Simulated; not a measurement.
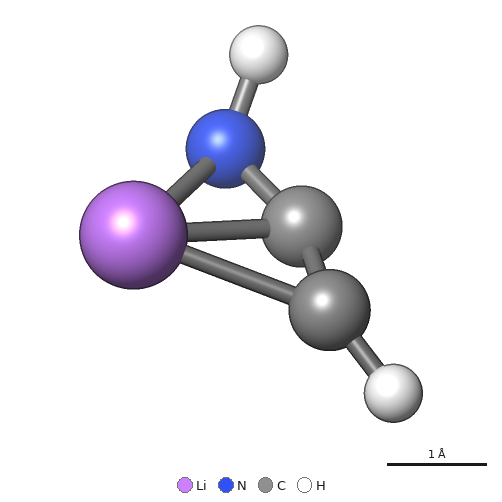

Simulated data, not a measurement (program: the program).

Rendered structure (ball-and-stick style).

Q: Give the formula.

A: C2H2LiN, 6 atoms: 2 carbon, 2 hydrogen, 1 lithium and 1 nitrogen.

Q: How many atoms are distinct by symmetry?

A: 6: 1 Li, 1 N, 1 C, 1 C, 1 H, 1 H.

Q: Count the bonded pairs by element.

A: 2 C–Li, 1 Li–N, 1 C–N, 1 N–H, 1 C–C, 1 C–H. Sticks follow a distance rule.

Q: Which point group does it belong to?

A: C1.

The PBE0-D4/def2-TZVP run behind this (6 atoms in its input) needed 16 s of wall time on 2 threads of Arm Neoverse V2. The host was shared, and the program was a development build.
